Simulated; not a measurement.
## Molecular dynamics, with input and output: Ge2H5O2F (part 1 of 3)

The run: molecular dynamics of Ge2H5O2F. Method and program: RKS BLYP/def2-SVP.

It belongs to a series of runs on one base structure; here: dynamics from the start. Figures and captions count atoms from 1; the log counts them from 0 in places.

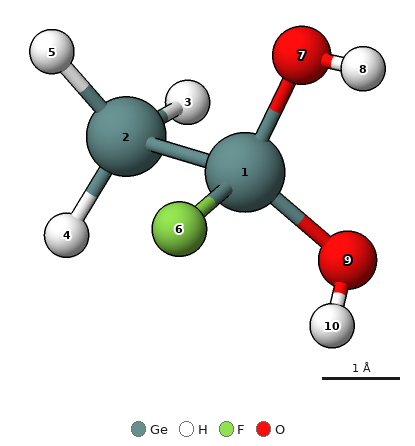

Figure 1. The input geometry (ball-and-stick view, seen at a tilt; atoms are numbered from 1 in the order of the input). Sticks mark near contacts. Bond lengths as drawn: F–Ge 1.78 Å, Ge–Ge 2.46 Å, Ge–H 1.55 Å, Ge–O 1.79 to 1.80 Å and H–O 0.98 Å.

### Input file
```yaml
crystal:
  periodic: [false, false, false]
  atoms:
    - { symbol: Ge, position_ang: [-0.290419, -0.059484, 0.210481] }
    - { symbol: Ge, position_ang: [0.01581, 0.100551, 2.642909] }
    - { symbol: H, position_ang: [-1.368264, -0.007765, 3.331657] }
    - { symbol: H, position_ang: [0.925988, -1.068437, 3.10053] }
    - { symbol: H, position_ang: [0.683043, 1.457695, 2.979813] }
    - { symbol: F, position_ang: [1.289079, -0.18195, -0.598799] }
    - { symbol: O, position_ang: [-1.141414, 1.409101, -0.368074] }
    - { symbol: H, position_ang: [-1.515555, 1.258522, -1.260611] }
    - { symbol: O, position_ang: [-1.195696, -1.481629, -0.432605] }
    - { symbol: H, position_ang: [-0.565473, -2.123004, -0.8201] }
basis:
  gaussian: { orbitals: def2-SVP }
hamiltonian:
  xc: blyp
md:
  timestep: 1.0
  n_steps: 150
  ensemble: nve
  temperature: 500.0
  initial_velocities: maxwell_boltzmann
  seed: 284092
```

Hardware: 4 threads of Arm Neoverse V1, 24 GiB of memory available, shared host.

Command:
```bash
dft run input.yaml --threads 4 --pin off --max-ram 5120MiB --backend cpu --events-out ev --progress --plain --runs-dir out
```

### Log
```
Engine: dft, aarch64-unknown-linux-gnu
Functional definition: BLYP
  parameter beta = 0.0042
  parameter a = 0.04918
  parameter b = 0.132
  parameter c = 0.2533
  parameter d = 0.349
  exchange = b88_x(beta = beta)
  correlation = lyp_c(a = a, b = b, c = c, d = d)
1426 factors; their error is unknown
mean field evaluation 1: about -119899.9938 eV, gradient 9.1e1 eV
mean field evaluation 2: about -119801.2648 eV, gradient 2.3e2 eV
mean field evaluation 4: about -119912.3766 eV, gradient 2.8e1 eV
mean field evaluation 8: about -119913.6657 eV, gradient 8.0e-2 eV
mean field evaluation 16: about -119913.5774 eV, gradient 7.1e-5 eV
mean field -119913.57737558 eV, -4406.7426882106 hartree, gradient 7.1e-5 eV, S^2 0.000000; 0 other end points of the search recorded, 0 dependent functions left out
the calculation of the forces begins
reference -119913.57773840 eV, -4406.7427015438 hartree; 47, 47 occupied and 84, 84 virtual orbitals, 1426 factors
md step     0: t =     0.00 fs  T =   500.0 K  F+E_penalty+E_count = -119913.57737558 eV  E_kin = 0.517040 eV  conserved = -119913.06033559 eV  (29 SCF iters)
these checks for a lower state are left out or cut short: starts, cluster_reference, orbital_swaps, neighbouring_geometries, increment
1426 factors; their error is unknown
mean field -119913.49554752 eV, -4406.7396810849 hartree, gradient 5.7e-5 eV, S^2 0.000000; 0 other end points of the search recorded, 0 dependent functions left out
the calculation of the forces begins
reference -119913.49591591 eV, -4406.7396946228 hartree; 47, 47 occupied and 84, 84 virtual orbitals, 1426 factors
md step     1: t =     1.00 fs  T =   431.5 K  F+E_penalty+E_count = -119913.49554752 eV  E_kin = 0.446166 eV  conserved = -119913.04938180 eV  (27 SCF iters)
[... from here on the SCF iterations and repeated set-up lines of each step are left out, up to the last step ...]
md step     2: t =     2.00 fs  T =   320.6 K  F+E_penalty+E_count = -119913.37178190 eV  E_kin = 0.331514 eV  conserved = -119913.04026832 eV  (27 SCF iters)
md step     3: t =     3.00 fs  T =   295.9 K  F+E_penalty+E_count = -119913.34563810 eV  E_kin = 0.305974 eV  conserved = -119913.03966453 eV  (28 SCF iters)
md step     4: t =     4.00 fs  T =   366.8 K  F+E_penalty+E_count = -119913.42688165 eV  E_kin = 0.379254 eV  conserved = -119913.04762724 eV  (27 SCF iters)
md step     5: t =     5.00 fs  T =   420.0 K  F+E_penalty+E_count = -119913.49290638 eV  E_kin = 0.434340 eV  conserved = -119913.05856667 eV  (27 SCF iters)
md step     6: t =     6.00 fs  T =   338.0 K  F+E_penalty+E_count = -119913.40186790 eV  E_kin = 0.349494 eV  conserved = -119913.05237429 eV  (27 SCF iters)
md step     7: t =     7.00 fs  T =   232.1 K  F+E_penalty+E_count = -119913.27281206 eV  E_kin = 0.240043 eV  conserved = -119913.03276870 eV  (27 SCF iters)
md step     8: t =     8.00 fs  T =   292.7 K  F+E_penalty+E_count = -119913.35143317 eV  E_kin = 0.302654 eV  conserved = -119913.04877930 eV  (28 SCF iters)
md step     9: t =     9.00 fs  T =   368.5 K  F+E_penalty+E_count = -119913.44091366 eV  E_kin = 0.381087 eV  conserved = -119913.05982651 eV  (27 SCF iters)
md step    10: t =    10.00 fs  T =   301.9 K  F+E_penalty+E_count = -119913.36186382 eV  E_kin = 0.312188 eV  conserved = -119913.04967560 eV  (27 SCF iters)
md step    11: t =    11.00 fs  T =   190.6 K  F+E_penalty+E_count = -119913.23716141 eV  E_kin = 0.197100 eV  conserved = -119913.04006186 eV  (27 SCF iters)
md step    12: t =    12.00 fs  T =   168.0 K  F+E_penalty+E_count = -119913.21245312 eV  E_kin = 0.173756 eV  conserved = -119913.03869737 eV  (28 SCF iters)
md step    13: t =    13.00 fs  T =   254.7 K  F+E_penalty+E_count = -119913.30946185 eV  E_kin = 0.263375 eV  conserved = -119913.04608654 eV  (28 SCF iters)
md step    14: t =    14.00 fs  T =   344.2 K  F+E_penalty+E_count = -119913.41359055 eV  E_kin = 0.355896 eV  conserved = -119913.05769490 eV  (27 SCF iters)
md step    15: t =    15.00 fs  T =   304.3 K  F+E_penalty+E_count = -119913.36928992 eV  E_kin = 0.314682 eV  conserved = -119913.05460774 eV  (30 SCF iters)
md step    16: t =    16.00 fs  T =   213.0 K  F+E_penalty+E_count = -119913.25433180 eV  E_kin = 0.220276 eV  conserved = -119913.03405628 eV  (30 SCF iters)
md step    17: t =    17.00 fs  T =   274.1 K  F+E_penalty+E_count = -119913.33013889 eV  E_kin = 0.283430 eV  conserved = -119913.04670841 eV  (29 SCF iters)
md step    18: t =    18.00 fs  T =   369.4 K  F+E_penalty+E_count = -119913.44226522 eV  E_kin = 0.381996 eV  conserved = -119913.06026938 eV  (30 SCF iters)
md step    19: t =    19.00 fs  T =   321.8 K  F+E_penalty+E_count = -119913.38373451 eV  E_kin = 0.332796 eV  conserved = -119913.05093812 eV  (27 SCF iters)
md step    20: t =    20.00 fs  T =   213.9 K  F+E_penalty+E_count = -119913.26194299 eV  E_kin = 0.221163 eV  conserved = -119913.04077969 eV  (31 SCF iters)
md step    21: t =    21.00 fs  T =   184.0 K  F+E_penalty+E_count = -119913.22919027 eV  E_kin = 0.190255 eV  conserved = -119913.03893536 eV  (28 SCF iters)
md step    22: t =    22.00 fs  T =   260.3 K  F+E_penalty+E_count = -119913.31511513 eV  E_kin = 0.269183 eV  conserved = -119913.04593187 eV  (28 SCF iters)
md step    23: t =    23.00 fs  T =   341.7 K  F+E_penalty+E_count = -119913.41082943 eV  E_kin = 0.353297 eV  conserved = -119913.05753195 eV  (27 SCF iters)
md step    24: t =    24.00 fs  T =   292.1 K  F+E_penalty+E_count = -119913.35803643 eV  E_kin = 0.302030 eV  conserved = -119913.05600630 eV  (30 SCF iters)
md step    25: t =    25.00 fs  T =   172.5 K  F+E_penalty+E_count = -119913.21331793 eV  E_kin = 0.178344 eV  conserved = -119913.03497439 eV  (27 SCF iters)
md step    26: t =    26.00 fs  T =   199.1 K  F+E_penalty+E_count = -119913.25025484 eV  E_kin = 0.205864 eV  conserved = -119913.04439109 eV  (28 SCF iters)
md step    27: t =    27.00 fs  T =   285.1 K  F+E_penalty+E_count = -119913.35454612 eV  E_kin = 0.294782 eV  conserved = -119913.05976450 eV  (27 SCF iters)
md step    28: t =    28.00 fs  T =   241.2 K  F+E_penalty+E_count = -119913.30057393 eV  E_kin = 0.249444 eV  conserved = -119913.05112970 eV  (27 SCF iters)
md step    29: t =    29.00 fs  T =   136.4 K  F+E_penalty+E_count = -119913.18173941 eV  E_kin = 0.141023 eV  conserved = -119913.04071624 eV  (28 SCF iters)
md step    30: t =    30.00 fs  T =   109.6 K  F+E_penalty+E_count = -119913.15211624 eV  E_kin = 0.113306 eV  conserved = -119913.03881015 eV  (27 SCF iters)
md step    31: t =    31.00 fs  T =   191.0 K  F+E_penalty+E_count = -119913.24299526 eV  E_kin = 0.197518 eV  conserved = -119913.04547732 eV  (28 SCF iters)
md step    32: t =    32.00 fs  T =   285.5 K  F+E_penalty+E_count = -119913.35141183 eV  E_kin = 0.295198 eV  conserved = -119913.05621410 eV  (28 SCF iters)
md step    33: t =    33.00 fs  T =   263.5 K  F+E_penalty+E_count = -119913.32849186 eV  E_kin = 0.272483 eV  conserved = -119913.05600895 eV  (27 SCF iters)
md step    34: t =    34.00 fs  T =   164.9 K  F+E_penalty+E_count = -119913.20773969 eV  E_kin = 0.170559 eV  conserved = -119913.03718069 eV  (28 SCF iters)
md step    35: t =    35.00 fs  T =   193.5 K  F+E_penalty+E_count = -119913.24210652 eV  E_kin = 0.200109 eV  conserved = -119913.04199716 eV  (27 SCF iters)
md step    36: t =    36.00 fs  T =   301.3 K  F+E_penalty+E_count = -119913.37041452 eV  E_kin = 0.311583 eV  conserved = -119913.05883132 eV  (27 SCF iters)
md step    37: t =    37.00 fs  T =   293.7 K  F+E_penalty+E_count = -119913.35627830 eV  E_kin = 0.303754 eV  conserved = -119913.05252417 eV  (27 SCF iters)
md step    38: t =    38.00 fs  T =   208.5 K  F+E_penalty+E_count = -119913.25795354 eV  E_kin = 0.215625 eV  conserved = -119913.04232871 eV  (28 SCF iters)
md step    39: t =    39.00 fs  T =   177.5 K  F+E_penalty+E_count = -119913.22328946 eV  E_kin = 0.183513 eV  conserved = -119913.03977618 eV  (28 SCF iters)
md step    40: t =    40.00 fs  T =   240.5 K  F+E_penalty+E_count = -119913.29382527 eV  E_kin = 0.248709 eV  conserved = -119913.04511623 eV  (28 SCF iters)
md step    41: t =    41.00 fs  T =   321.8 K  F+E_penalty+E_count = -119913.38735398 eV  E_kin = 0.332815 eV  conserved = -119913.05453861 eV  (28 SCF iters)
md step    42: t =    42.00 fs  T =   302.8 K  F+E_penalty+E_count = -119913.36985676 eV  E_kin = 0.313147 eV  conserved = -119913.05670956 eV  (27 SCF iters)
md step    43: t =    43.00 fs  T =   188.4 K  F+E_penalty+E_count = -119913.23612183 eV  E_kin = 0.194840 eV  conserved = -119913.04128151 eV  (31 SCF iters)
md step    44: t =    44.00 fs  T =   164.6 K  F+E_penalty+E_count = -119913.20847120 eV  E_kin = 0.170172 eV  conserved = -119913.03829903 eV  (28 SCF iters)
md step    45: t =    45.00 fs  T =   254.3 K  F+E_penalty+E_count = -119913.31946657 eV  E_kin = 0.262987 eV  conserved = -119913.05647907 eV  (28 SCF iters)
md step    46: t =    46.00 fs  T =   263.6 K  F+E_penalty+E_count = -119913.32695698 eV  E_kin = 0.272569 eV  conserved = -119913.05438799 eV  (27 SCF iters)
md step    47: t =    47.00 fs  T =   177.7 K  F+E_penalty+E_count = -119913.22778390 eV  E_kin = 0.183781 eV  conserved = -119913.04400250 eV  (27 SCF iters)
md step    48: t =    48.00 fs  T =   122.4 K  F+E_penalty+E_count = -119913.16638387 eV  E_kin = 0.126561 eV  conserved = -119913.03982290 eV  (28 SCF iters)
md step    49: t =    49.00 fs  T =   160.0 K  F+E_penalty+E_count = -119913.20878579 eV  E_kin = 0.165415 eV  conserved = -119913.04337046 eV  (28 SCF iters)
md step    50: t =    50.00 fs  T =   240.6 K  F+E_penalty+E_count = -119913.30065672 eV  E_kin = 0.248818 eV  conserved = -119913.05183875 eV  (28 SCF iters)
md step    51: t =    51.00 fs  T =   254.3 K  F+E_penalty+E_count = -119913.31924205 eV  E_kin = 0.262955 eV  conserved = -119913.05628704 eV  (27 SCF iters)
md step    52: t =    52.00 fs  T =   171.9 K  F+E_penalty+E_count = -119913.22234322 eV  E_kin = 0.177769 eV  conserved = -119913.04457459 eV  (27 SCF iters)
md step    53: t =    53.00 fs  T =   150.0 K  F+E_penalty+E_count = -119913.19147899 eV  E_kin = 0.155152 eV  conserved = -119913.03632732 eV  (28 SCF iters)
md step    54: t =    54.00 fs  T =   258.9 K  F+E_penalty+E_count = -119913.32264085 eV  E_kin = 0.267717 eV  conserved = -119913.05492422 eV  (28 SCF iters)
md step    55: t =    55.00 fs  T =   308.9 K  F+E_penalty+E_count = -119913.37593616 eV  E_kin = 0.319389 eV  conserved = -119913.05654711 eV  (27 SCF iters)
md step    56: t =    56.00 fs  T =   243.3 K  F+E_penalty+E_count = -119913.29718110 eV  E_kin = 0.251586 eV  conserved = -119913.04559529 eV  (27 SCF iters)
md step    57: t =    57.00 fs  T =   186.9 K  F+E_penalty+E_count = -119913.23340757 eV  E_kin = 0.193295 eV  conserved = -119913.04011239 eV  (28 SCF iters)
md step    58: t =    58.00 fs  T =   219.5 K  F+E_penalty+E_count = -119913.27005320 eV  E_kin = 0.227017 eV  conserved = -119913.04303632 eV  (28 SCF iters)
md step    59: t =    59.00 fs  T =   301.0 K  F+E_penalty+E_count = -119913.36287788 eV  E_kin = 0.311301 eV  conserved = -119913.05157730 eV  (27 SCF iters)
md step    60: t =    60.00 fs  T =   319.5 K  F+E_penalty+E_count = -119913.38719237 eV  E_kin = 0.330379 eV  conserved = -119913.05681321 eV  (27 SCF iters)
md step    61: t =    61.00 fs  T =   233.7 K  F+E_penalty+E_count = -119913.28773414 eV  E_kin = 0.241641 eV  conserved = -119913.04609270 eV  (27 SCF iters)
md step    62: t =    62.00 fs  T =   193.3 K  F+E_penalty+E_count = -119913.23607089 eV  E_kin = 0.199867 eV  conserved = -119913.03620438 eV  (28 SCF iters)
md step    63: t =    63.00 fs  T =   285.0 K  F+E_penalty+E_count = -119913.34947068 eV  E_kin = 0.294745 eV  conserved = -119913.05472533 eV  (27 SCF iters)
md step    64: t =    64.00 fs  T =   322.7 K  F+E_penalty+E_count = -119913.39080263 eV  E_kin = 0.333729 eV  conserved = -119913.05707347 eV  (27 SCF iters)
md step    65: t =    65.00 fs  T =   240.9 K  F+E_penalty+E_count = -119913.29468395 eV  E_kin = 0.249118 eV  conserved = -119913.04556551 eV  (27 SCF iters)
md step    66: t =    66.00 fs  T =   168.0 K  F+E_penalty+E_count = -119913.21348606 eV  E_kin = 0.173772 eV  conserved = -119913.03971369 eV  (32 SCF iters)
md step    67: t =    67.00 fs  T =   188.8 K  F+E_penalty+E_count = -119913.23785681 eV  E_kin = 0.195198 eV  conserved = -119913.04265870 eV  (29 SCF iters)
md step    68: t =    68.00 fs  T =   264.6 K  F+E_penalty+E_count = -119913.32439844 eV  E_kin = 0.273585 eV  conserved = -119913.05081360 eV  (29 SCF iters)
md step    69: t =    69.00 fs  T =   289.8 K  F+E_penalty+E_count = -119913.35512823 eV  E_kin = 0.299704 eV  conserved = -119913.05542462 eV  (27 SCF iters)
md step    70: t =    70.00 fs  T =   225.8 K  F+E_penalty+E_count = -119913.28015545 eV  E_kin = 0.233514 eV  conserved = -119913.04664118 eV  (27 SCF iters)
md step    71: t =    71.00 fs  T =   200.5 K  F+E_penalty+E_count = -119913.24455509 eV  E_kin = 0.207329 eV  conserved = -119913.03722602 eV  (27 SCF iters)
md step    72: t =    72.00 fs  T =   295.7 K  F+E_penalty+E_count = -119913.35952669 eV  E_kin = 0.305782 eV  conserved = -119913.05374462 eV  (27 SCF iters)
md step    73: t =    73.00 fs  T =   344.8 K  F+E_penalty+E_count = -119913.41326215 eV  E_kin = 0.356503 eV  conserved = -119913.05675928 eV  (27 SCF iters)
md step    74: t =    74.00 fs  T =   279.4 K  F+E_penalty+E_count = -119913.33495053 eV  E_kin = 0.288893 eV  conserved = -119913.04605716 eV  (28 SCF iters)
md step    75: t =    75.00 fs  T =   216.8 K  F+E_penalty+E_count = -119913.26455934 eV  E_kin = 0.224138 eV  conserved = -119913.04042173 eV  (28 SCF iters)
md step    76: t =    76.00 fs  T =   237.9 K  F+E_penalty+E_count = -119913.28900391 eV  E_kin = 0.246009 eV  conserved = -119913.04299467 eV  (28 SCF iters)
md step    77: t =    77.00 fs  T =   310.3 K  F+E_penalty+E_count = -119913.37101074 eV  E_kin = 0.320898 eV  conserved = -119913.05011259 eV  (28 SCF iters)
md step    78: t =    78.00 fs  T =   340.0 K  F+E_penalty+E_count = -119913.40632511 eV  E_kin = 0.351561 eV  conserved = -119913.05476418 eV  (27 SCF iters)
md step    79: t =    79.00 fs  T =   279.0 K  F+E_penalty+E_count = -119913.33793347 eV  E_kin = 0.288527 eV  conserved = -119913.04940598 eV  (27 SCF iters)
md step    80: t =    80.00 fs  T =   220.4 K  F+E_penalty+E_count = -119913.26630659 eV  E_kin = 0.227939 eV  conserved = -119913.03836779 eV  (27 SCF iters)
md step    81: t =    81.00 fs  T =   267.2 K  F+E_penalty+E_count = -119913.32729759 eV  E_kin = 0.276314 eV  conserved = -119913.05098404 eV  (27 SCF iters)
md step    82: t =    82.00 fs  T =   294.5 K  F+E_penalty+E_count = -119913.36107807 eV  E_kin = 0.304510 eV  conserved = -119913.05656847 eV  (28 SCF iters)
md step    83: t =    83.00 fs  T =   215.2 K  F+E_penalty+E_count = -119913.26925736 eV  E_kin = 0.222501 eV  conserved = -119913.04675621 eV  (28 SCF iters)
md step    84: t =    84.00 fs  T =   130.2 K  F+E_penalty+E_count = -119913.17511485 eV  E_kin = 0.134633 eV  conserved = -119913.04048164 eV  (29 SCF iters)
md step    85: t =    85.00 fs  T =   127.3 K  F+E_penalty+E_count = -119913.17385776 eV  E_kin = 0.131689 eV  conserved = -119913.04216828 eV  (28 SCF iters)
md step    86: t =    86.00 fs  T =   187.7 K  F+E_penalty+E_count = -119913.24262460 eV  E_kin = 0.194074 eV  conserved = -119913.04855044 eV  (28 SCF iters)
md step    87: t =    87.00 fs  T =   227.0 K  F+E_penalty+E_count = -119913.28829397 eV  E_kin = 0.234740 eV  conserved = -119913.05355446 eV  (28 SCF iters)
md step    88: t =    88.00 fs  T =   188.6 K  F+E_penalty+E_count = -119913.24585643 eV  E_kin = 0.195064 eV  conserved = -119913.05079254 eV  (28 SCF iters)
```

The BLYP/def2-SVP dynamics run behind this (10 atoms in its input) took 3.6 min of wall time on 4 threads of Arm Neoverse V1. The machine was shared, so the time is rough. The program was a development build.
